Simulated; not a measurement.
# Layer-resolved density of states of Hf₂CF₂ MXene monolayer

The density of states of Hf₂CF₂ MXene monolayer, projected onto the atoms of each layer (PBE-D4, 18 × 18 k-points in the plane). Symbols along the top name the layers, the dashed line is the Fermi level. The brightest or darkest 1 % of values share one colour.

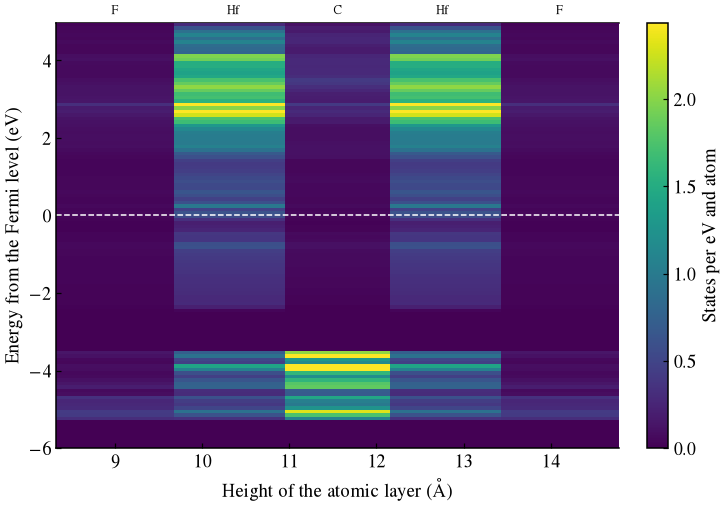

Within 1 eV of the Fermi level the Hf layers at 10.4 and 12.8 Å have the most states, 0.50 per eV and atom, and the F layers at 9.0 and 14.1 Å the fewest, 0.04. Spin–orbit coupling is left out. Whether such a sheet can be made isn't tested here.

Unless a measurement is named, the values are calculated.

Cost of the run (SCF, bands and DOS, PBE-D4, Hf2CF2, 5 atoms, k-mesh 18×18×1, cutoff 420 eV): 17 s of wall time on 4 threads of Intel Xeon Platinum 8488C (Sapphire Rapids), shared host.
